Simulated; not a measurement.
**Geometry relaxation of CH6BClO (part 2 of 2)**

The same run, continued: CH6BClO; RKS revPBE/def2-SVP. It belongs to a series of runs on one base structure; here: end point B relaxed.

Geometry of the input (Å):
```
B  0.0358  -0.4902  -0.4636
C  -0.0362  -0.1506  2.3343
H  -0.9560  -0.0876  2.9495
H  0.8322  -0.3377  2.9988
H  0.1157  0.8043  1.8005
Cl 1.6304  0.2447  -0.7463
H  -0.9529  0.2099  -0.4724
O  -0.0175  -1.8739  -0.4055
H  -0.9377  -2.1851  -0.3238
H  -0.1243  -1.0002  1.6303
```

**Trajectory as extended XYZ, continued**
```
10
Properties=species:S:1:pos:R:3:forces:R:3 step=10 energy=-16373.00454 accepted=F
B     0.0374   -0.5504   -1.1256   -0.1527   0.1993  -0.3064
C    -0.0446   -0.1201    2.9053   -0.0484   0.0476   0.0820
H    -1.0607    0.0515    3.3289    0.2320  -0.0118  -0.0630
H     0.6942   -0.2454    3.7278   -0.1545   0.0215  -0.1305
H     0.2507    0.7446    2.2744   -0.0423  -0.0693   0.0872
Cl    1.5954    0.1576   -1.5927   -0.0034   0.0089   0.0603
H    -0.9705    0.1401   -1.2126    0.1565  -0.0973   0.1127
O     0.0216   -1.8549   -0.7581   -0.0566  -0.1312   0.1589
H    -0.8776   -2.1550   -0.5258    0.0544   0.0213  -0.0266
H    -0.0565   -1.0343    2.2801    0.0149   0.0110   0.0254
10
Properties=species:S:1:pos:R:3:forces:R:3 step=12 energy=-16373.00956 accepted=F
B     0.0333   -0.5510   -1.1456   -0.0914  -0.1089  -0.0151
C    -0.0442   -0.1221    2.9020    0.0072   0.0119   0.0136
H    -1.0495    0.0400    3.3415    0.0745   0.0073  -0.0184
H     0.6988   -0.2671    3.7128   -0.0678   0.0056  -0.0567
H     0.2451    0.7590    2.2935   -0.0288  -0.0536   0.0469
Cl    1.5994    0.1603   -1.5770   -0.0261  -0.0081   0.0182
H    -0.9755    0.1327   -1.2577    0.1326  -0.1205   0.0444
O     0.0238   -1.8475   -0.7189   -0.0280   0.2203  -0.0423
H    -0.8786   -2.1489   -0.5052    0.0117   0.0166  -0.0098
H    -0.0633   -1.0218    2.2562    0.0162   0.0294   0.0191
10
Properties=species:S:1:pos:R:3:forces:R:3 step=14 energy=-16373.01156
B     0.0372   -0.5562   -1.1527   -0.0119  -0.0368   0.0251
C    -0.0472   -0.1194    2.9053    0.0102   0.0043  -0.0045
H    -1.0423    0.0364    3.3641   -0.0041  -0.0002  -0.0022
H     0.7062   -0.2710    3.7019   -0.0047  -0.0029  -0.0081
H     0.2277    0.7697    2.3051   -0.0030  -0.0129   0.0120
Cl    1.6028    0.1547   -1.5825   -0.0058  -0.0041  -0.0006
H    -0.9664    0.1249   -1.2498    0.0139  -0.0176  -0.0075
O     0.0236   -1.8477   -0.7240    0.0047   0.0516  -0.0261
H    -0.8802   -2.1471   -0.5151   -0.0021   0.0071   0.0050
H    -0.0720   -1.0106    2.2495    0.0027   0.0117   0.0069
10
Properties=species:S:1:pos:R:3:forces:R:3 step=16 energy=-16373.01225
B     0.0281   -0.5628   -1.1968   -0.0261  -0.0262   0.1091
C    -0.0419   -0.1227    2.9224    0.0258   0.0041  -0.0164
H    -1.0559    0.0097    3.3467    0.0055   0.0077  -0.0069
H     0.6746   -0.3327    3.7407   -0.0188  -0.0015  -0.0286
H     0.2652    0.8026    2.3947   -0.0214  -0.0444   0.0297
Cl    1.5923    0.1495   -1.6294   -0.0127  -0.0149  -0.0225
H    -0.9854    0.0943   -1.3638    0.0521  -0.0684  -0.0169
O     0.0287   -1.8183   -0.6672   -0.0089   0.1044  -0.0747
H    -0.8739   -2.1175   -0.4529   -0.0042   0.0035  -0.0035
H    -0.0426   -0.9685    2.2071    0.0086   0.0358   0.0306
10
Properties=species:S:1:pos:R:3:forces:R:3 step=18 energy=-16373.01455
B     0.0258   -0.5718   -1.2445    0.0102  -0.0900   0.0319
C    -0.0409   -0.1171    2.9621    0.0160   0.0003  -0.0173
H    -1.0720   -0.0139    3.3534    0.0218   0.0086  -0.0114
H     0.6408   -0.3939    3.7904   -0.0211   0.0026  -0.0354
H     0.2887    0.8455    2.5214   -0.0258  -0.0482   0.0304
Cl    1.5824    0.1245   -1.7294   -0.0224  -0.0122   0.0046
H    -0.9938    0.0592   -1.4524    0.0181  -0.0170   0.0078
O     0.0365   -1.8004   -0.6546   -0.0126   0.1159  -0.0526
H    -0.8648   -2.0945   -0.4272    0.0085   0.0029   0.0014
H    -0.0132   -0.9039    2.1825    0.0073   0.0370   0.0405
10
Properties=species:S:1:pos:R:3:forces:R:3 step=19 energy=-16373.01628
B     0.0301   -0.5825   -1.2900    0.0445  -0.0122   0.0078
C    -0.0465   -0.1135    2.9958    0.0376   0.0031  -0.0510
H    -1.0826   -0.0326    3.3758   -0.0144   0.0008  -0.0033
H     0.6216   -0.4362    3.8180   -0.0068   0.0046  -0.0253
H     0.2865    0.8738    2.6161   -0.0187  -0.0609   0.0281
Cl    1.5779    0.0930   -1.8327   -0.0392  -0.0275   0.0115
H    -0.9911    0.0423   -1.4956   -0.0200   0.0202  -0.0137
O     0.0477   -1.7863   -0.6568   -0.0140   0.0116  -0.0074
H    -0.8505   -2.0689   -0.4022    0.0308   0.0088  -0.0018
H    -0.0037   -0.8555    2.1732    0.0002   0.0517   0.0551
10
Properties=species:S:1:pos:R:3:forces:R:3 step=21 energy=-16373.01887
B     0.0364   -0.5944   -1.3397    0.0583  -0.0013  -0.0135
C    -0.0562   -0.1111    3.0284    0.0359   0.0135  -0.0442
H    -1.1024   -0.0773    3.3883   -0.0062  -0.0019  -0.0083
H     0.5958   -0.5042    3.8327   -0.0086   0.0090  -0.0279
H     0.2727    0.9118    2.7535   -0.0189  -0.0662   0.0230
Cl    1.5693    0.0312   -1.9802   -0.0631  -0.0384   0.0281
H    -0.9857    0.0303   -1.5413   -0.0191   0.0218  -0.0108
O     0.0664   -1.7617   -0.6424   -0.0242  -0.0006   0.0069
H    -0.8237   -2.0210   -0.3376    0.0501   0.0202  -0.0140
H     0.0168   -0.7700    2.1398   -0.0040   0.0439   0.0607
10
Properties=species:S:1:pos:R:3:forces:R:3 step=23 energy=-16373.01970 accepted=F
B     0.0492   -0.5982   -1.4033    0.0520  -0.1640  -0.1100
C    -0.0735   -0.1188    3.0701    0.0020   0.0412  -0.0873
H    -1.1373   -0.1701    3.3805    0.0663   0.0151  -0.0350
H     0.5572   -0.5853    3.8518   -0.0029   0.0104  -0.0272
H     0.2255    0.9438    2.9397   -0.0492  -0.1442   0.0205
Cl    1.5440   -0.1018   -2.2307   -0.1263  -0.0378   0.1169
H    -0.9736    0.0263   -1.6106    0.0238   0.0361   0.0486
O     0.1003   -1.6988   -0.6006   -0.0654   0.1119   0.0062
H    -0.7704   -1.9029   -0.2057    0.1164   0.0537  -0.0673
H     0.0680   -0.6606    2.1105   -0.0167   0.0775   0.1347
10
Properties=species:S:1:pos:R:3:forces:R:3 step=25 energy=-16373.01642 accepted=F
B     0.0522   -0.5892   -1.3870   -0.0457  -0.1405  -0.3386
C    -0.0733   -0.1186    3.0687   -0.0086   0.0013  -0.0079
H    -1.1356   -0.1664    3.3784    0.0154   0.0013  -0.0058
H     0.5603   -0.5736    3.8536   -0.0001  -0.0017   0.0010
H     0.2220    0.9385    2.9246   -0.0068  -0.0091   0.0056
Cl    1.5416   -0.1046   -2.2242   -0.0483   0.0309   0.1021
H    -0.9736    0.0311   -1.6009    0.0611   0.0658   0.1126
O     0.0984   -1.7053   -0.6134   -0.0118   0.0254   0.1468
H    -0.7702   -1.9083   -0.2176    0.0455   0.0193  -0.0264
H     0.0677   -0.6701    2.1195   -0.0008   0.0072   0.0105
10
Properties=species:S:1:pos:R:3:forces:R:3 step=27 energy=-16373.02300
B     0.0462   -0.6061   -1.4131    0.0338   0.0233  -0.0283
C    -0.0733   -0.1187    3.0709   -0.0017  -0.0052   0.0087
H    -1.1359   -0.1703    3.3769    0.0002   0.0013  -0.0028
H     0.5582   -0.5772    3.8555    0.0008  -0.0009  -0.0011
H     0.2204    0.9394    2.9342   -0.0022   0.0054   0.0034
Cl    1.5425   -0.1032   -2.2247   -0.0589  -0.0240   0.0289
H    -0.9712    0.0341   -1.5997    0.0116  -0.0035  -0.0018
O     0.0992   -1.7003   -0.6077   -0.0016  -0.0100   0.0116
H    -0.7685   -1.9003   -0.2101    0.0157   0.0145  -0.0143
H     0.0718   -0.6639    2.1194    0.0024  -0.0009  -0.0044
10
Properties=species:S:1:pos:R:3:forces:R:3 step=29 energy=-16373.02410
B     0.0504   -0.6128   -1.4484   -0.0515  -0.0468   0.0394
C    -0.0786   -0.1200    3.0936   -0.0003   0.0078  -0.0170
H    -1.1488   -0.2169    3.3633    0.0224   0.0099  -0.0148
H     0.5402   -0.6079    3.8710    0.0021   0.0011  -0.0105
H     0.1913    0.9525    3.0282   -0.0179  -0.0375   0.0050
Cl    1.5224   -0.1704   -2.3267    0.0258   0.0003  -0.0101
H    -0.9626    0.0351   -1.6304    0.0036  -0.0013   0.0047
O     0.1117   -1.6750   -0.5993   -0.0804   0.0081   0.0314
H    -0.7472   -1.8458   -0.1655    0.1029   0.0410  -0.0674
H     0.1105   -0.6052    2.1159   -0.0068   0.0175   0.0392
10
Properties=species:S:1:pos:R:3:forces:R:3 step=31 energy=-16373.02518
B     0.0510   -0.6205   -1.4828    0.0194  -0.0058  -0.0256
C    -0.0831   -0.1251    3.1154   -0.0059   0.0103  -0.0165
H    -1.1584   -0.2643    3.3435    0.0278   0.0101  -0.0122
H     0.5240   -0.6375    3.8862    0.0005   0.0018  -0.0111
H     0.1577    0.9564    3.1162   -0.0149  -0.0395  -0.0001
Cl    1.5049   -0.2429   -2.4273   -0.0435  -0.0173   0.0375
H    -0.9598    0.0284   -1.6718    0.0006   0.0054   0.0012
O     0.1254   -1.6355   -0.5806   -0.0493  -0.0079   0.0339
H    -0.7231   -1.7735   -0.1173    0.0729   0.0266  -0.0490
H     0.1508   -0.5520    2.1203   -0.0075   0.0164   0.0420
10
Properties=species:S:1:pos:R:3:forces:R:3 step=32 energy=-16373.02523
B     0.0482   -0.6284   -1.5034    0.0415   0.0292   0.0719
C    -0.0840   -0.1277    3.1246   -0.0051   0.0134  -0.0217
H    -1.1609   -0.2829    3.3342    0.0278   0.0088  -0.0095
H     0.5180   -0.6475    3.8943   -0.0004   0.0018  -0.0083
H     0.1441    0.9563    3.1487   -0.0134  -0.0411  -0.0011
Cl    1.4984   -0.2693   -2.4591   -0.0377  -0.0287   0.0099
H    -0.9596    0.0251   -1.6923   -0.0104  -0.0204  -0.0231
O     0.1300   -1.6178   -0.5725   -0.0388   0.0034  -0.0229
H    -0.7139   -1.7406   -0.0979    0.0454   0.0172  -0.0376
H     0.1691   -0.5334    2.1252   -0.0088   0.0165   0.0425
10
Properties=species:S:1:pos:R:3:forces:R:3 step=34 energy=-16373.02517 accepted=F
B     0.0513   -0.6275   -1.5112   -0.0364   0.1578  -0.1791
C    -0.0863   -0.1308    3.1342   -0.0009  -0.0012   0.0021
H    -1.1631   -0.3059    3.3232    0.0012   0.0021  -0.0012
H     0.5118   -0.6552    3.9035    0.0012  -0.0017  -0.0008
H     0.1239    0.9547    3.1814   -0.0028   0.0007   0.0004
Cl    1.4847   -0.3100   -2.5026    0.0199   0.0103  -0.0137
H    -0.9576    0.0225   -1.7072    0.0007   0.0120   0.0016
O     0.1363   -1.5977   -0.5711    0.0020  -0.1773   0.1975
H    -0.7005   -1.7029   -0.0817    0.0136  -0.0020  -0.0073
H     0.1887   -0.5137    2.1332    0.0014  -0.0007   0.0004
10
Properties=species:S:1:pos:R:3:forces:R:3 step=36 energy=-16373.02607
B     0.0503   -0.6276   -1.5199    0.0000   0.0010  -0.0108
C    -0.0863   -0.1323    3.1384   -0.0035   0.0039  -0.0091
H    -1.1637   -0.3108    3.3226    0.0104   0.0023  -0.0022
H     0.5104   -0.6583    3.9078   -0.0001  -0.0008   0.0000
H     0.1206    0.9540    3.1907   -0.0038  -0.0111  -0.0003
Cl    1.4843   -0.3171   -2.5141   -0.0082  -0.0035   0.0078
H    -0.9593    0.0197   -1.7217    0.0013   0.0001   0.0021
O     0.1382   -1.5906   -0.5639    0.0087  -0.0019   0.0046
H    -0.6988   -1.6925   -0.0748   -0.0021   0.0047  -0.0048
H     0.1937   -0.5108    2.1366   -0.0029   0.0052   0.0127
10
Properties=species:S:1:pos:R:3:forces:R:3 step=38 energy=-16373.02622
B     0.0498   -0.6315   -1.5387    0.0034   0.0116  -0.0238
C    -0.0876   -0.1360    3.1507   -0.0083   0.0077  -0.0187
H    -1.1654   -0.3361    3.3110    0.0219   0.0047  -0.0035
H     0.5036   -0.6682    3.9200   -0.0001  -0.0017   0.0011
H     0.1001    0.9524    3.2295   -0.0057  -0.0204  -0.0023
Cl    1.4739   -0.3567   -2.5582   -0.0152  -0.0054   0.0147
H    -0.9591    0.0145   -1.7479    0.0027  -0.0004   0.0019
O     0.1442   -1.5662   -0.5561    0.0096  -0.0094   0.0119
H    -0.6877   -1.6499   -0.0549   -0.0008   0.0041  -0.0053
H     0.2175   -0.4889    2.1464   -0.0074   0.0093   0.0238
```

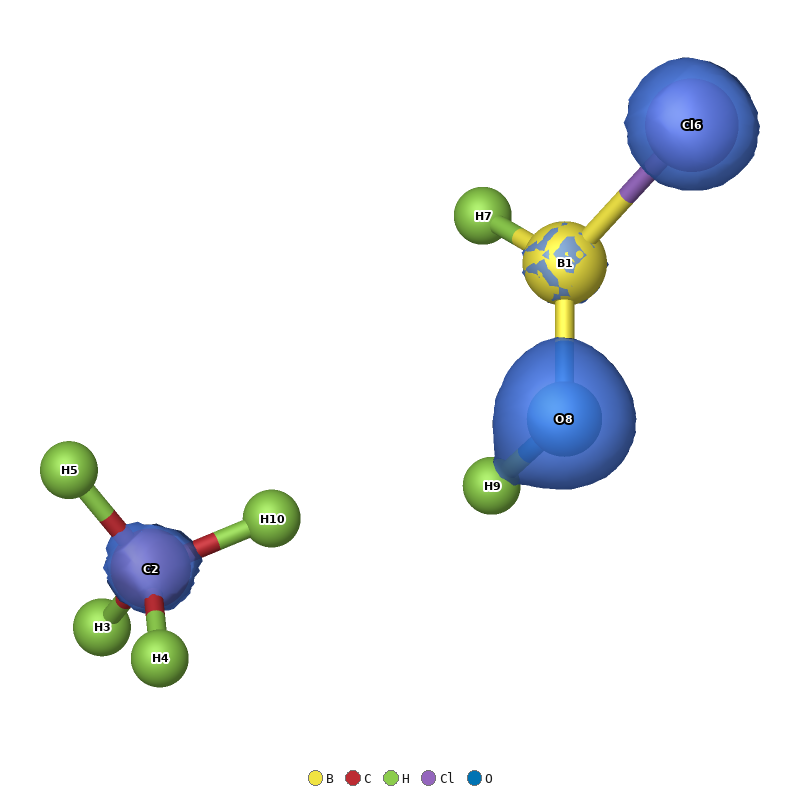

**Figure 1.** Isosurface of the total electron density at 2 e/Å³ (blue), seen at an oblique angle. At this value the surface falls into nine separate pieces. It is pinched off along the O···H (2.91 Å), B–O (1.36 Å) and B–Cl (1.77 Å) contacts. On the grid the lowest density along these lines, outside the cores, is 0.02 e/Å³ (O···H, 2.91 Å), 1.5 e/Å³ (B–O, 1.36 Å), 0.94 e/Å³ (B–Cl, 1.77 Å) and 2.3 e/Å³ (O–H, 0.97 Å).

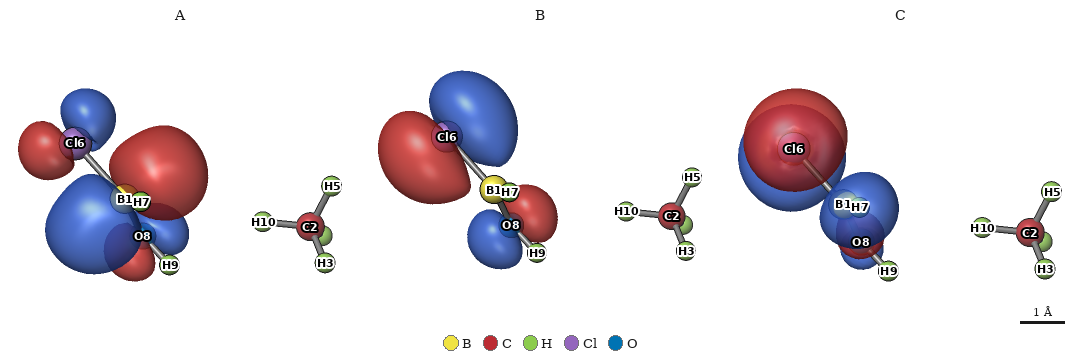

**Figure 2.** Three frontier orbitals at ±0.1 Å⁻³ᐟ² (red and blue are the two phases). B is the HOMO−1 (−7.67 eV). C is the HOMO (−7.21 eV). A is the LUMO (−1.12 eV). Its weight (Hirshfeld) is mainly on B1 (55 %), O8 (15 %) and Cl6 (15 %). The HOMO–LUMO gap is 6.09 eV between the orbital energies.

**Key numbers**

```json
{"quantity": "outcome", "value": "converged"}
{"quantity": "total energy", "value": "−16373.0263 eV"}
{"quantity": "mean-field energy", "value": "−16373.0263 eV"}
{"quantity": "largest force (length of the vector) at the end", "value": "0.027 eV/Å"}
{"quantity": "wall time", "value": "48 s (CPU time 90 s)"}
{"quantity": "peak memory", "value": "0.14 GiB"}
```

Hardware used: 2 threads of Arm Neoverse V2. The host was shared, and the program was a development build.
